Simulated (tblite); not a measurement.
# CH3BF2O (SMILES BC(O)(F)F): GFN2-xTB

What is the energy difference between two shapes of CH3BF2O at GFN2-xTB? The job is set up through a Python script.

Program for the calculation: tblite 0.8.0.

28 further runs of the same task are left out: 28 set aside as unsound or not needed.

### 1 The structure to begin with

CH3BF2O: 8 atoms, total charge 0, spin state singlet. SMILES: `BC(O)(F)F`. The shape was relaxed beforehand at GFN2-xTB. This is one conformer, not always the lowest.

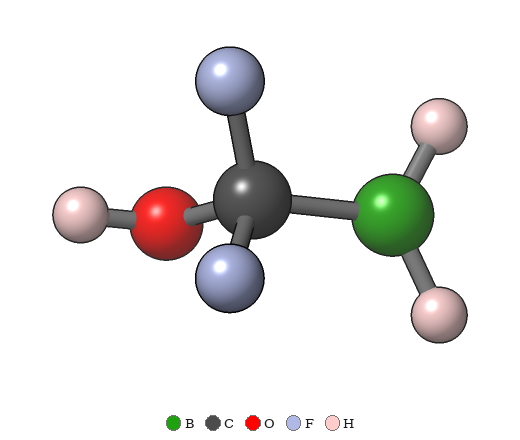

Viewed from a chosen angle; boron green, carbon dark grey, oxygen red, fluorine light blue, hydrogen pink.

### 2 Vibrational wavenumbers at GFN2-xTB

Input file molecule.xyz:

```xyz
8

B     -0.791241     0.857782    -0.440551
C      0.377013    -0.133289     0.045619
O     -0.177212    -1.167677     0.711860
F      1.157960    -0.614559    -0.988176
F      1.322043     0.479428     0.846725
H     -1.121682     1.702694     0.283837
H     -1.277004     0.657138    -1.475781
H      0.510133    -1.781527     1.016458
```

Input file run.py:

```python
import json
import numpy as np
from tblite.interface import Calculator
from tblite.interface import symbols_to_numbers
from ase.data import atomic_masses

symbols = list(map(str, np.loadtxt("molecule.xyz", skiprows=2, usecols=0, dtype=str, ndmin=1)))
numbers = np.array(symbols_to_numbers(symbols))
positions = np.loadtxt("molecule.xyz", skiprows=2, usecols=(1, 2, 3), ndmin=2) / 0.52917721

calc = Calculator("GFN2-xTB", numbers, positions, charge=0, uhf=0)
calc.set("verbosity", 0)
calc.set("accuracy", 0.01)
result = calc.singlepoint()
h = 0.005  # bohr
n = positions.size
H, D = np.zeros((n, n)), np.zeros((n, 3))
for a in range(n):
    g, d = [], []
    for sign in (1, -1):
        x = positions.ravel().copy()
        x[a] += sign * h
        calc.update(x.reshape(-1, 3))
        y = calc.singlepoint()
        g.append(y.get('gradient').ravel())
        d.append(y.get('dipole'))
    H[a], D[a] = (g[0] - g[1]) / (2 * h), (d[0] - d[1]) / (2 * h)
mass = np.repeat(atomic_masses[numbers], 3)
H = (H + H.T) / 2 / np.sqrt(np.outer(mass, mass))
# project out translations and rotations
com = positions - atomic_masses[numbers] @ positions / atomic_masses[numbers].sum()
T = [np.tile(v, len(numbers)) for v in np.eye(3)] + [np.cross(com, v).ravel() for v in np.eye(3)]
U, sv, _ = np.linalg.svd((np.array(T) * np.sqrt(mass)).T)
Q = U[:, (sv > 1e-3 * sv.max()).sum():]
w, V = np.linalg.eigh(Q.T @ H @ Q)
freq = np.sign(w) * np.sqrt(np.abs(w)) * 5140.487
inten = (((Q @ V).T / np.sqrt(mass)) @ D) ** 2
inten = inten.sum(axis=1) * 974.88
print(f"E = {result.get('energy'):.8f} Eh, max gradient {np.abs(result.get('gradient')).max():.2e} Eh/bohr")
print("mode   frequency/cm^-1   IR/(km/mol)")
for i, (v, s) in enumerate(zip(freq, inten), 1):
    print(f"{i:4d} {v:14.2f} {s:14.3f}")
zpe = freq[freq > 0].sum() / 2 / 219474.63
print(f"imaginary modes: {(freq < -10).sum()}, zero-point energy {zpe:.6f} Eh = {zpe * 27.211386:.4f} eV")
out = {k: np.asarray(result.get(k)).tolist() for k in ("energy", "gradient", "charges", "dipole", "orbital-energies", "orbital-occupations")}
out.update(symbols=symbols, positions=(positions * 0.529177210903).tolist(), frequencies=freq.tolist(), intensities=inten.tolist(), zpe=zpe)
json.dump(out, open("results.json", "w"))
```

Started as:

```
$ python run.py
```

The log of the run:

```text
E = -18.42330516 Eh, max gradient 2.61e-05 Eh/bohr
mode   frequency/cm^-1   IR/(km/mol)
   1         103.85          0.415
   2         201.32          2.059
   3         284.84          0.787
   4         386.57        115.077
   5         469.30         26.085
   6         523.27        115.716
   7         525.42         56.954
   8         744.96         88.167
   9         761.86         90.293
  10         785.82        143.661
  11         954.32        182.433
  12         999.83         47.011
  13        1110.47        205.797
  14        1130.32         61.210
  15        1302.39         69.800
  16        2706.62         17.725
  17        2779.35         45.028
  18        3438.10         40.419
imaginary modes: 0, zero-point energy 0.043760 Eh = 1.1908 eV
```

Wall time 0.63 s (1 thread of Intel Xeon at 2.70GHz, shared host).

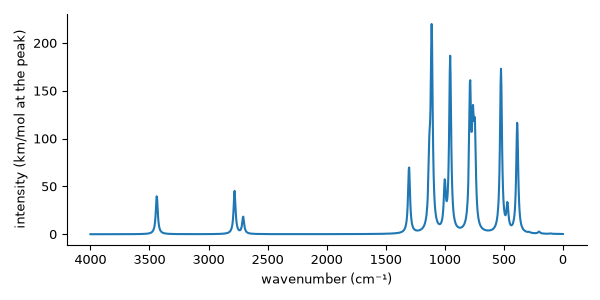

Harmonic infrared spectrum, unscaled, lines broadened by 10 cm⁻¹.

### 3 The distorted shape: energy and gradient at GFN2-xTB

Input file script.py:

```python
import json
import numpy as np
from tblite.interface import Calculator
from tblite.interface import symbols_to_numbers

geometry = """
B     -1.149807     0.669410    -0.546484
C     -0.035177    -0.396180    -0.076274
O     -0.404277    -1.195230     0.938586
F      0.368683    -1.176290    -1.149044
F      1.488640     0.461260     0.364120
H     -2.161417     0.699180     0.021906
H     -0.876747     1.362670    -1.437844
H      0.308443    -1.809990     1.173586
"""
lines = [l.split() for l in geometry.strip().splitlines()]
symbols = [l[0] for l in lines]
numbers = np.array(symbols_to_numbers(symbols))
positions = np.array([l[1:4] for l in lines], float) / 0.52917721

calculator = Calculator("GFN2-xTB", numbers, positions, charge=0, uhf=0)
calculator.set("accuracy", 0.1)
calculator.add("spin-polarization", 1.0)
result = calculator.singlepoint()

print(f"total energy: {result.get('energy') * 627.5095:.8f} kcal/mol")
eps = np.atleast_2d(result.get("orbital-energies")) * 27.211386
occ = np.atleast_2d(result.get("orbital-occupations"))
filled = occ.sum(axis=0) if eps.shape[0] == 1 else occ[0]
homo = np.nonzero(filled > 0.5)[0].max()
print("  MO   occupation   energy/eV")
for i in range(max(0, homo - 4), min(eps.shape[1], homo + 5)):
    print(f"{i + 1:4d} {filled[i]:10.4f} {eps[0, i]:12.4f}")
mu = result.get("dipole") * 2.541746
print(f"dipole: {np.linalg.norm(mu):.4f} D, components " + " ".join(f"{c:.4f}" for c in mu))
q = result.get("charges")
g = result.get("gradient")
print("atom     charge      dE/dx        dE/dy        dE/dz   (Eh/bohr)")
for i, s in enumerate(symbols):
    print(f"{s:<2}{i + 1:<3} {q[i]:9.4f} {g[i, 0]:12.7f} {g[i, 1]:12.7f} {g[i, 2]:12.7f}")
print(f"gradient norm {np.linalg.norm(g):.6f} Eh/bohr")
out = {k: np.asarray(result.get(k)).tolist() for k in ("energy", "gradient", "charges", "dipole", "orbital-energies", "orbital-occupations")}
out.update(symbols=symbols, positions=(positions * 0.529177210903).tolist())
json.dump(out, open("results.json", "w"))
```

Started as:

```
$ python script.py
```

The log of the run:

```text
------------------------------------------------------------
  cycle        total energy    energy error   density error
------------------------------------------------------------
      1     -18.09305777979  -1.8162586E+01   2.7059887E-01
      2     -18.35622832808  -2.6317055E-01   1.5825685E-01
      3     -18.36639226232  -1.0163934E-02   8.5561193E-02
      4     -18.37877903373  -1.2386771E-02   2.2320096E-02
      5     -18.38434069782  -5.5616641E-03   5.1218910E-03
      6     -18.38446438639  -1.2368857E-04   2.7986007E-03
      7     -18.38448576667  -2.1380280E-05   5.0886796E-04
      8     -18.38448649452  -7.2785396E-07   2.5769433E-04
      9     -18.38448637918   1.1534334E-07   2.1935462E-04
     10     -18.38448710402  -7.2483561E-07   1.9799791E-05
     11     -18.38448710572  -1.7055122E-09   7.4891755E-06
     12     -18.38448710618  -4.6073723E-10   1.1408140E-06
------------------------------------------------------------

 total:                                   0.008 sec
total energy: -11536.44031176 kcal/mol
  MO   occupation   energy/eV
  11     1.0000     -13.5334
  12     1.0000     -13.2120
  13     1.0000     -12.7789
  14     1.0000     -12.2473
  15     1.0000     -12.2017
  16     0.0000      -9.4079
  17     0.0000      -6.9295
  18     0.0000       0.2772
  19     0.0000       1.3544
dipole: 2.8016 D, components -2.4581 -1.2831 0.4004
atom     charge      dE/dx        dE/dy        dE/dz   (Eh/bohr)
B 1      0.2600   -0.0144233   -0.0029915   -0.0028772
C 2      0.3212   -0.0149065    0.0074556   -0.0063823
O 3     -0.3379   -0.0220255   -0.0239890    0.0129165
F 4     -0.2024   -0.0048315   -0.0180437   -0.0195123
F 5     -0.3671    0.0545560    0.0326094    0.0148598
H 6     -0.0127   -0.0006423    0.0014155   -0.0002885
H 7     -0.0102    0.0011046    0.0003673    0.0006124
H 8      0.3491    0.0011685    0.0031764    0.0006717
gradient norm 0.082326 Eh/bohr
```

Run time: 0.31 s. Hardware: 1 thread of Intel Xeon at 2.70GHz, shared host.

### 4 What came out

Level: GFN2-xTB.

| quantity | value |
| --- | --- |
| first shape: total energy | -18.42331 Eh |
| first shape: dipole moment | 1.48 D |
| first shape: HOMO energy | -12.53 eV |
| first shape: LUMO energy | -8.93 eV |
| first shape: HOMO–LUMO gap | 3.60 eV |
| first shape: largest force on an atom | 0.001 eV/Å |
| first shape: lowest harmonic wavenumber | 104 cm⁻¹ |
| first shape: highest harmonic wavenumber | 3438 cm⁻¹ |
| first shape: zero-point energy | 114.9 kJ/mol |
| distorted shape: total energy | -18.38449 Eh |
| distorted shape: dipole moment | 2.80 D |
| distorted shape: HOMO energy | -12.20 eV |
| distorted shape: LUMO energy | -9.41 eV |
| distorted shape: HOMO–LUMO gap | 2.79 eV |
| distorted shape: largest force on an atom | 3.356 eV/Å |
| energy change with the atoms displaced | 1.056 eV |

In words: With the atoms displaced the energy rises by 1.06 eV (102 kJ/mol). All 18 modes (first shape) are real, so the shape is a minimum at this level. Mulliken charges (first shape) run from -0.41 on O3 to +0.38 on C2. Mulliken charges (distorted shape) run from -0.37 on F5 to +0.35 on H8.
